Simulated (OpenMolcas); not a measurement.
# CBrF3: excited-state calculation (part 1 of 2)

CBrF3, computed with CASSCF/ANO-RCC-VDZ, DKH2 (OpenMolcas 26.06).

The geometry comes from this level: GFN2-xTB.

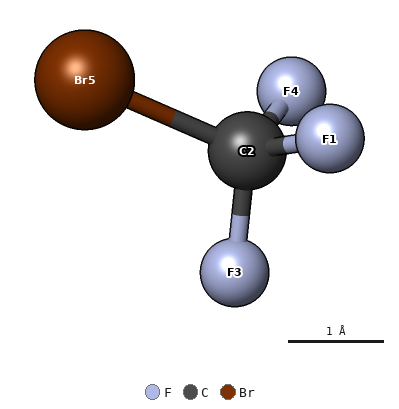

Fig. 1: The input geometry (ball-and-stick view, seen at a tilt; atoms are numbered from 1 in the order of the input). Bond lengths as drawn: Br–C 1.94 Å and C–F 1.32 Å.

## The input
```
>>> EXPORT MOLCAS_PRINT=2

&GATEWAY
  Coord
  geom.xyz
  Basis
  ANO-RCC-VDZ
  Group
  NoSym

&SEWARD

&RASSCF
  FileOrb
  $CurrDir/step1.ScfOrb
  Spin
  1
  Nactel
  2 0 0
  Inactive
  33
  Ras2
  2
  CIRoot
  3 3 1
  OrbListing
  Nothing
  OrbAppear
  Compact
```

## File geom.xyz
```
5

F      0.037440     0.052760     1.361290
C      0.042330    -0.095450     0.050760
F     -0.702390    -1.137770    -0.262490
F      1.279060    -0.319990    -0.348160
Br    -0.656440     1.500450    -0.801380
```

Run as:
```bash
export MOLCAS_MEM=1860
pymolcas step2.inp > step2.log
```

## The program's output
```
--- Start Module: gateway ---

                                              &GATEWAY

                       available to each process: 1.9 GB of memory, 1 thread

++    Symmetry information:
      ---------------------

                    Character Table for C1

                             E
                    a        1  x, y, xy, Rz, z, xz, Ry, yz, Rx, I
--

++    Basis set information:
      ----------------------

      Basis set label: F.ANO-RCC...3S2P.

      Electronic valence basis set:
      ------------------
      Associated Effective Charge   9.000000 au
      Associated Actual Charge      9.000000 au
      Nuclear Model: Point charge

      Shell  nPrim  nBasis  Cartesian Spherical Contaminant
         s      14       3        X
         p       9       2        X

      Basis set label: C.ANO-RCC...3S2P.

      Electronic valence basis set:
      ------------------
      Associated Effective Charge   6.000000 au
      Associated Actual Charge      6.000000 au
      Nuclear Model: Point charge

      Shell  nPrim  nBasis  Cartesian Spherical Contaminant
         s      14       3        X
         p       9       2        X

      Basis set label: F.ANO-RCC...3S2P.

      Electronic valence basis set:
      ------------------
      Associated Effective Charge   9.000000 au
      Associated Actual Charge      9.000000 au
      Nuclear Model: Point charge

      Shell  nPrim  nBasis  Cartesian Spherical Contaminant
         s      14       3        X
         p       9       2        X

      Basis set label: BR.ANO-RCC...5S4P1D.

      Electronic valence basis set:
      ------------------
      Associated Effective Charge  35.000000 au
      Associated Actual Charge     35.000000 au
      Nuclear Model: Point charge

      Shell  nPrim  nBasis  Cartesian Spherical Contaminant
         s      20       5        X
         p      17       4        X
         d      11       1                 X
--

++    Molecular structure info:
      -------------------------

                    ************************************************
                    **** Cartesian Coordinates / bohr, angstrom ****
                    ************************************************

     Center  Label                x              y              z                     x              y              z
        1      F1               0.070751       0.099702       2.572465              0.037440       0.052760       1.361290
        2      C2               0.079992      -0.180374       0.095922              0.042330      -0.095450       0.050760
        3      F3              -1.327325      -2.150074      -0.496034             -0.702390      -1.137770      -0.262490
        4      F4               2.417073      -0.604693      -0.657927              1.279060      -0.319990      -0.348160
        5      BR5             -1.240492       2.835440      -1.514389             -0.656440       1.500450      -0.801380

                    ***************************************
                    *    InterNuclear Distances / bohr    *
                    ***************************************

               1 F1            2 C2            3 F3            4 F4            5 BR5
    1 F1       0.000000
    2 C2       2.492347        0.000000
    3 F3       4.053615        2.492121        0.000000
    4 F4       4.054236        2.492044        4.054001        0.000000
    5 BR5      5.089793        3.664958        5.089197        5.093704        0.000000

                    *******************************************
                    *    InterNuclear Distances / angstrom    *
                    *******************************************

               1 F1            2 C2            3 F3            4 F4            5 BR5
    1 F1       0.000000
    2 C2       1.318893        0.000000
    3 F3       2.145081        1.318774        0.000000
    4 F4       2.145410        1.318733        2.145285        0.000000
    5 BR5      2.693403        1.939412        2.693087        2.695472        0.000000

                    **************************************
                    *    Valence Bond Angles / degree    *
                    **************************************
                          Atom centers                 Phi
                      1 F1       2 C2       3 F3       108.83
                      1 F1       2 C2       4 F4       108.86
                      3 F3       2 C2       4 F4       108.85
--

            Nuclear Potential Energy            367.86995975 au

--- Stop Module: gateway /rc=_RC_ALL_IS_WELL_ ---

--- Start Module: seward ---

                                              &SEWARD

                       available to each process: 1.9 GB of memory, 1 thread

               SEWARD will generate:
                  Multipole Moment integrals up to order  2
                  Kinetic Energy integrals
                  Nuclear Attraction integrals (point charge)
                  One-Electron Hamiltonian integrals
                  Velocity integrals
                  Relativistic Douglas-Kroll-Hess integrals:
                    - Parametrization         : EXP
                    - DKH order of Hamiltonian: 2
                    - DKH order of Properties : 0
                         - multipole moment operators
                         - electric potential operators
                         - contact operators
                  Orbital angular momentum around ( -0.5063   1.1572  -0.6180 )
                  Velocity quadrupole around ( -0.5063   1.1572  -0.6180 )
                  Atomic mean-field integrals
                  Two-Electron Repulsion integrals

                   Integrals are discarded if absolute value <: 1.00E-14
                   Integral cutoff threshold is set to       <: 1.00E-16

            Nuclear Potential Energy            367.86995975 au

      Basis set specifications :
      Symmetry species         a
      Basis functions           58

--- Stop Module: seward /rc=_RC_ALL_IS_WELL_ ---
--- Module seward spent 10 seconds ---

--- Start Module: rasscf ---

                                              &RASSCF

                       available to each process: 1.9 GB of memory, 1 thread

      Header of the ONEINT file:
      --------------------------

      OrdInt status: non-squared

      Cartesian coordinates in angstrom:
      -----------------------------------------------------
      No.  Label        X            Y            Z
      -----------------------------------------------------
       1   F1         0.03744000   0.05276000   1.36129000
       2   C2         0.04233000  -0.09545000   0.05076000
       3   F3        -0.70239000  -1.13777000  -0.26249000
       4   F4         1.27906000  -0.31999000  -0.34816000
       5   BR5       -0.65644000   1.50045000  -0.80138000
      -----------------------------------------------------
      Nuclear repulsion energy =  367.86995975

++    Wave function specifications:
      -----------------------------

      Number of closed shell electrons          66
      Number of electrons in active shells       2
      Max number of holes in RAS1 space          0
      Max nr of electrons in RAS3 space          0
      Number of inactive orbitals               33
      Number of active orbitals                  2
      Number of secondary orbitals              23
      Spin quantum number                      0.0
      State symmetry                             1
--

++    Orbital specifications:
      -----------------------

      Symmetry species                           1
                                                 a
      Frozen orbitals                            0
      Inactive orbitals                         33
      Active orbitals                            2
      RAS1 orbitals                              0
      RAS2 orbitals                              2
      RAS3 orbitals                              0
      Secondary orbitals                        23
      Deleted orbitals                           0
      Number of basis functions                 58
--

++    CI expansion specifications:
      ----------------------------

      Number of CSFs                             3
      Number of spin combinations                3
      Number of determinants                     4
      Number of root(s) required                 3
      Root chosen for geometry opt.              3
      CI roots used                              1     2     3
      weights                                0.333 0.333 0.333
      highest root included in the CI            3
      max. size of the explicit Hamiltonian      3
--

++    Optimization specifications:
      ----------------------------

      RASSCF algorithm: Conventional
      Maximum number of macro iterations       200
      Maximum number of SX iterations          100
      Threshold for RASSCF energy            1.000E-08
      Threshold for max MO rotation          1.000E-01
      Threshold for max BLB element          1.000E-04
      Level shift parameter                  5.000E-01
      Make Quasi-Newton update
--

      The MO-coefficients are taken from the file:
      step1.ScfOrb
      Title: SCF orbitals

      Total molecular charge    0.00

      ************************************************************************************************************************
      *                                            Wave function control section                                             *
      ************************************************************************************************************************

                                         RASSCF iterations: Energy and convergence statistics
                                         ----------------------------------------------------

          iter iter root      energy       change     param      element    value   shift minimum  type update hh:mm:ss
 Nr of preliminary CI iterations:   1
      Total energies have been shifted. Add                -2000.00 au
        1   1    6    0  -940.43540232    0.00E+00   4.63E-02   32  41 1  5.18E-02*  0.23   0.00    SX    NO    0:00:00
        2   1    5    0  -940.45223605   -1.68E-02* -2.85E-02   35  41 1 -2.03E-02*  0.23   0.00    SX    NO    0:00:00
        3   1    5    0  -940.45477890   -2.54E-03* -1.07E-02   35  42 1  9.60E-03*  0.23   0.00    SX    NO    0:00:00
        4   1    5    0  -940.45542936   -6.50E-04* -7.22E-03   35  41 1 -6.26E-03*  0.23   0.00    SX    NO    0:00:00
        5   1    5    0  -940.45563926   -2.10E-04* -8.72E-03   35  41 1 -3.52E-03*  0.23   2.24    LS   YES    0:00:00
        6   1    5    0  -940.45573230   -9.30E-05*  2.10E-03   25  37 1  1.77E-03*  0.23   1.03    QN   YES    0:00:00
        7   1    4    0  -940.45575220   -1.99E-05*  3.31E-04   24  38 1  5.84E-04*  0.23   0.89    QN   YES    0:00:00
        8   1    4    0  -940.45575389   -1.69E-06*  4.50E-04   32  36 1 -2.18E-04*  0.23   1.45    QN   YES    0:00:00
        9   1    4    0  -940.45575438   -4.85E-07*  2.35E-04   30  34 1 -9.89E-05   0.23   1.16    QN   YES    0:00:00
       10   1    4    0  -940.45575444   -6.60E-08* -1.42E-04   33  39 1  5.00E-05   0.23   1.32    QN   YES    0:00:00
       11   1    3    0  -940.45575446   -1.71E-08* -5.54E-05   33  39 1  2.09E-05   0.23   1.27    QN   YES    0:00:00
       12   1    3    0  -940.45575446   -3.17E-09   2.40E-05   32  41 1 -1.03E-05   0.23   1.34    QN   YES    0:00:00
      Convergence after 12 iterations
       13   1    3    0  -940.45575446   -7.00E-10   2.40E-05   32  41 1 -4.76E-06   0.23   1.34    QN   YES    0:00:00

      ************************************************************************************************************************
                                                      Wave function printout:
                       occupation of active orbitals, and spin coupling of open shells (u,d: Spin up or down)
      ************************************************************************************************************************

      Note: transformation to natural orbitals
      has been made, which may change the order of the CSFs.

      printout of CI-coefficients larger than  0.05 for root  1
      energy=   -2940.725298
      conf/sym  11     Coeff  Weight
             1  20   0.98327 0.96682
             2  ud  -0.18175 0.03303

      printout of CI-coefficients larger than  0.05 for root  2
      energy=   -2940.502886
      conf/sym  11     Coeff  Weight
             1  20   0.17679 0.03126
             2  ud   0.96825 0.93750
             3  02  -0.17676 0.03124

      printout of CI-coefficients larger than  0.05 for root  3
      energy=   -2940.139079
      conf/sym  11     Coeff  Weight
             2  ud   0.17166 0.02947
             3  02   0.98418 0.96861

      Natural orbitals and occupation numbers for root  1
      sym 1:   1.998383   0.001617
```

The OpenMolcas run behind this (5 atoms in its input) took 15 s of wall time on one thread of Intel Xeon Platinum 8259CL (Skylake/Cascade Lake). The host was shared with other jobs.
